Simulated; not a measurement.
N2···CH2F2 (SMILES N#N.FCF)

```xyz
7

N    -0.3046   -0.7153   -3.1243
N    -0.2264   -0.0092   -2.2986
F     0.2316    0.3428    2.3735
C     0.1011    0.2007    1.0358
F     0.0807   -1.1199    0.7442
H    -0.8477    0.6448    0.7237
H     0.9654    0.6561    0.5455
```

Geometry: PBE0-D4/def2-TZVP.

Method: RKS PBE0-D4/def2-TZVPPD.

Predict the electron density and electron localisation function between the atoms.

Answer. C4···N2 (3.36 Å): the density falls to about 0.02 e/Å³ on the way; the ELF dips to about 0 between them; a weak contact between the two molecules.
N–N (1.09 Å): ρ is about 4.9 e/Å³ halfway; the ELF peaks at about 0.85 between the atoms; a short, multiple covalent bond.
C–F (1.35 Å): ρ is about 2.3 e/Å³ halfway, with its minimum of 1.8 e/Å³ about 0.5 Å from C; the ELF peaks at about 0.85 between the atoms: a shared but strongly polarised pair.

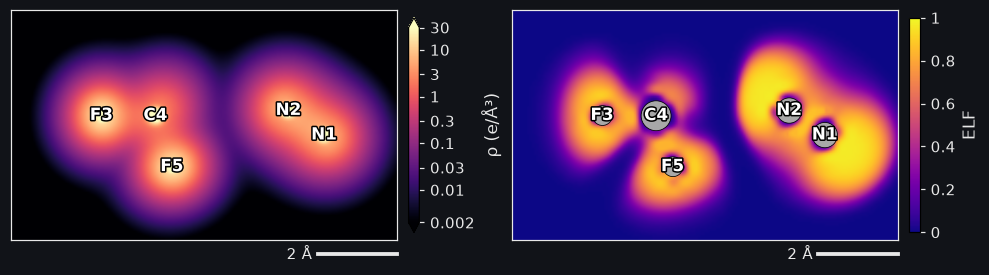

Computed electron density and electron localisation function on the plane of atoms F3, C4 and F5, in this order. Grey discs cover the atomic cores in the ELF map. 

Timing: the PBE0-D4/def2-TZVPPD run behind this (7 atoms in its input) took 1 s of wall time on 4 threads of Intel Xeon Platinum 8559C. Command: `dft run in.yaml --threads 4 --pin off --events-out ev --progress --plain --max-ram 9574MiB`. The host was shared, so the time is rough. The program was a development build.
